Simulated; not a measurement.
# Transmission: Ge chain with a Pd atom on top of one atom

The transmission of a Ge chain with a Pd atom on top of one atom, at zero bias (LDA). The grey steps count the channels that the perfect lead has open at each energy, the most that could pass. The atoms stand where they were built, without relaxation. Both spins are treated alike.

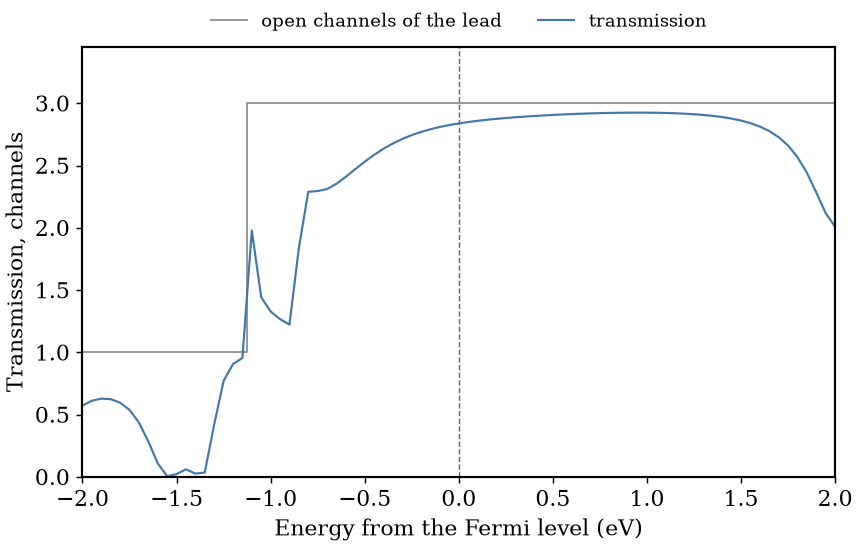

At the Fermi level the lead offers three channels for each spin, of which 2.84 get through. That makes a conductance of 2.84 G₀ (G₀ = 2e²/h). From 0.1 to 1.5 eV over 95 % of what the lead offers passes. The leads are straight, evenly spaced chains, which a free chain of such atoms needn't be.

Unless a measurement is named, the values are calculated.

Run time: 3.2 min on 2 threads of Arm Neoverse V2, shared host (SCF and transmission, LDA, Ge11Pd, 12 atoms, k-mesh 1×1×3, cutoff 420 eV).
